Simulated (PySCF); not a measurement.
## Electronic structure of C$_{6}$H$_{6}$O$_{4}$Ru (SMILES [CH3][Ru]([CH3])(<-[C-]#[O+])(<-[C-]#[O+])(<-[C-]#[O+])<-[C-]#[O+]) in real space

The calculation's input:

```
{"job": {"kind": "uv", "xc": "CAM-B3LYP", "basis": "def2-SVPD", "ip": false, "nstates": 10}, "charge": 0, "multiplicity": 1}
Ru    -0.001280     0.001024     0.003666
C     -0.038107    -0.008158     2.218712
H     -0.526285     0.897053     2.605615
H      0.980091    -0.047856     2.628964
H     -0.592217    -0.878505     2.596849
C      0.033109     0.007534    -2.211421
H      0.578844     0.882520    -2.590968
H     -0.985341     0.038090    -2.622187
H      0.528413    -0.894501    -2.596605
C      1.929417    -0.016016    -0.007789
O      3.067821    -0.027070    -0.018945
C     -1.932013     0.017210    -0.006962
O     -3.070286     0.025318    -0.019611
C      0.016621     1.931573     0.017200
O      0.026471     3.069767     0.029961
C     -0.017702    -1.930129     0.011645
O     -0.026089    -3.068453     0.022136
```

Run with:

```sh
OMP_NUM_THREADS=1 python probes_run.py task.json out
```

Geometry: PBE0-D3(BJ)/def2-SVP; core potentials replace the inner electrons of Ru.

Computed with CAM-B3LYP/def2-SVPD, SCF density, gas phase, scalar-relativistic core potentials on the heavy atoms (PySCF).

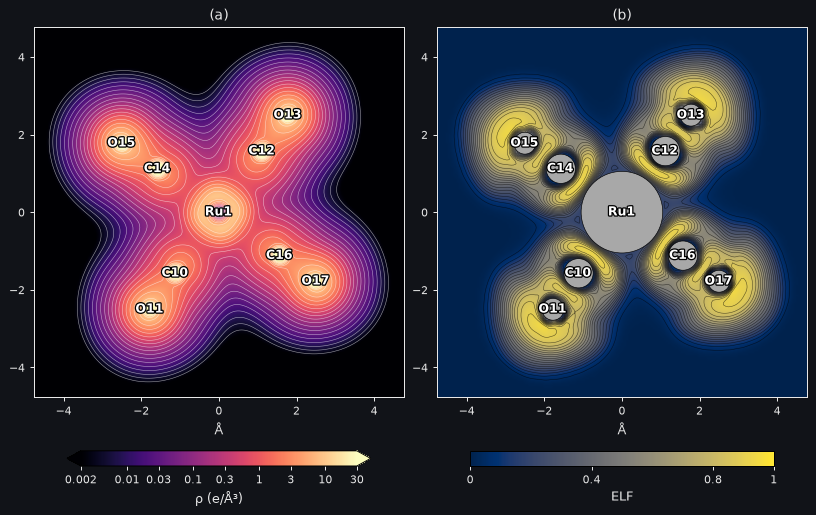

Figure 1. (a) electron density; (b) electron localisation function on the plane of atoms C12, Ru1 and C14. Grey discs cover the atomic cores in the ELF map.

Describe what can be read from this map.

Atoms in the plane: Ru, C and O. C–O (1.14 Å): ρ at the midpoint is about 4 e/Å³; the ELF peaks at about 0.85 between the atoms (a multiple bond). C–Ru (1.93 Å): ρ at the midpoint is about 0.95 e/Å³; the ELF peaks at about 0.90 in the valence shell of C, 0.6 Å from its nucleus, and is about 0.20 at the midpoint. The ELF also peaks beside O11, O17, O15 and O13, away from the bonds: lone-pair regions.

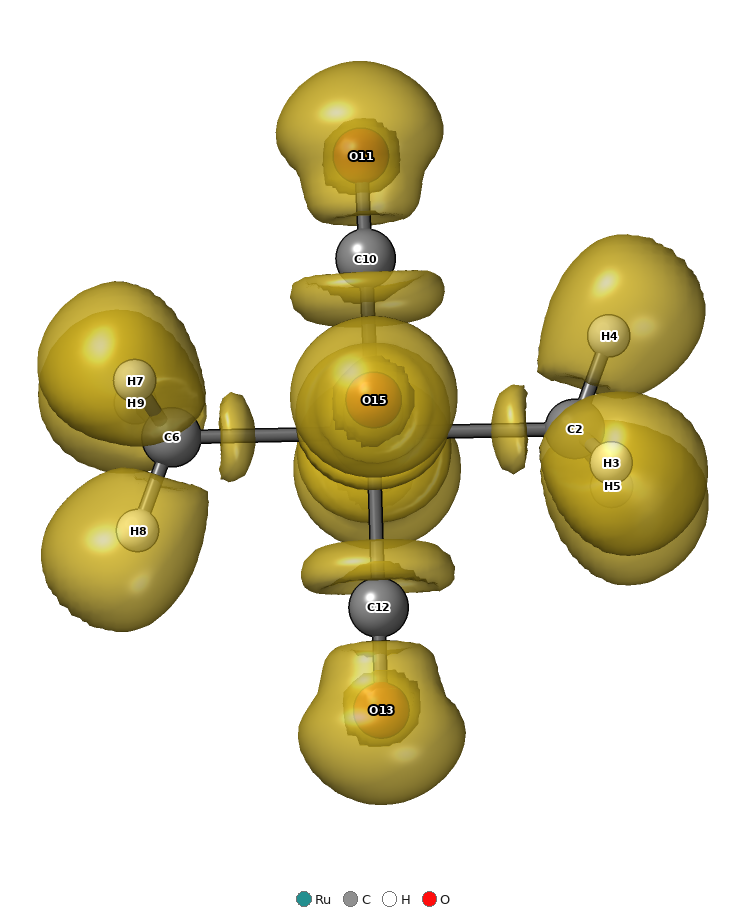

Figure 2. Isosurface of the ELF at 0.75 (yellow), seen from one side. Only the valence region is drawn (cores and ρ < 0.01 e/Å³ removed).

What do the ELF domains correspond to?

The surface consists of six regions around hydrogen nuclei, six lobes of the valence shell of C pointing towards Ru (polar bonds) and four regions on O in which the atom's valence shell and bonds are merged.

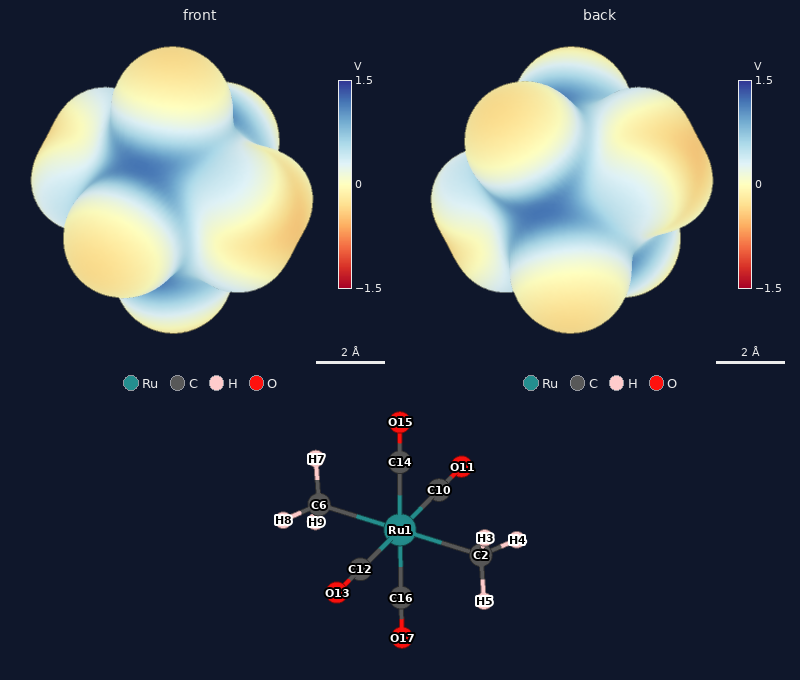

Figure 3. The molecular electrostatic potential painted on the density surface at 0.001 e/bohr³, seen from the front and from behind; the colour scale runs from red (negative) to blue (positive). The bare structure is drawn below in the same view.

Which sites attract a positive test charge, and which a negative one?

A positive charge is drawn to the negative regions and a negative charge to the positive ones. The most negative region (about −0.4 V, or −9 kcal/mol for a unit charge) lies over C2 and C6, the most positive (about +1.2 V, or +28 kcal/mol for a unit charge) over C10, C12, C14 and C16.

How polar is the molecule by this calculation?

Its dipole moment is zero.

Run time: the TDDFT CAM-B3LYP/def2-SVPD run behind this (17 atoms in its input) took 3.7 min on one thread of Arm Neoverse V2, with a peak memory of 1.8 GiB. The host was shared, so the time is rough.
